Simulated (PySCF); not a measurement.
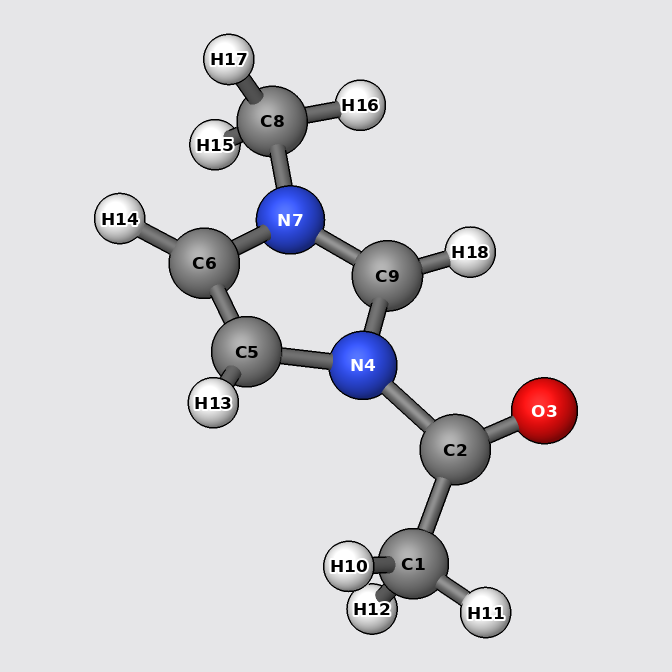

State: charge +1, singlet. Geometry: a frame of a GFN2-xTB molecular-dynamics simulation, not a minimum. Method: GIAO PBE0/pcSseg-1 NMR shielding, non-relativistic, gas phase (PySCF 2.14.0). Principal shieldings σ11 ≤ σ22 ≤ σ33, span Ω = σ33 − σ11, skew κ = 3(σiso − σ22)/Ω.

Which N atom has the most anisotropic shielding?

N7, with a span of 247 ppm.

Give the shielding tensors of the N atoms.

```csv
atom,σ11,σ22,σ33,σiso,Ω,κ
N4,−84.6,−33.5,124.5,2.1,209.1,0.51
N7,−53.8,36.4,192.9,58.5,246.7,0.27
```

Shieldings and span in ppm.

The PBE0/pcSseg-1 NMR shielding run behind this (18 atoms in its input) took 87 s of wall time on one thread (processor not recorded).
